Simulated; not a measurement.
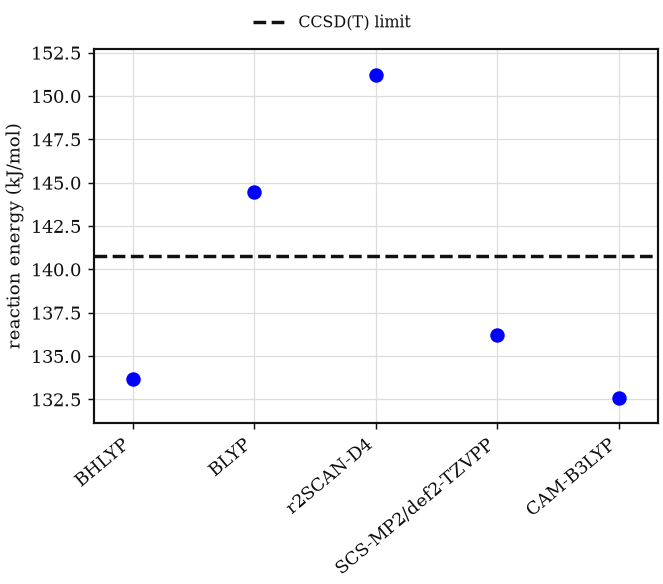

Electronic reaction energy of GeBrF ([F][Ge][Br]) [singlet] + H₂ ([H][H]) → GeHF ([F][GeH]) [singlet] + HBr (Br) (SMILES in brackets) at several levels (functionals in def2-TZVPP unless a basis is named), isolated molecules at PBE0-D4 triple-zeta geometries, minima by their frequencies, no zero-point or thermal terms. The line is frozen-core CCSD(T) at the basis limit (MP2 extrapolated from triple and quadruple zeta, plus CCSD(T) less MP2 in a smaller set). No dispersion term is added to BHLYP, BLYP and CAM-B3LYP. The distance of SCS-MP2/def2-TZVPP to the limit includes basis error. The limit lies 8.7 kJ/mol from CCSD(T)/def2-TZVPP, so the line itself is uncertain by a part of that.

### What range do the values span, the line included?

From 132.6 kJ/mol (CAM-B3LYP) to 151.2 kJ/mol (r2SCAN-D4).

### Give the values.

```csv
level,kJ/mol,less CCSD(T) limit
BHLYP,133.7,−7.1
BLYP,144.4,3.7
r2SCAN-D4,151.2,10.5
SCS-MP2/def2-TZVPP,136.2,−4.5
CAM-B3LYP,132.6,−8.1
CCSD(T) limit,140.8,0.0
```

Caveats: no scalar relativity up to krypton; outer-core shells are correlated without core-valence functions, which makes the correlated values less sure.
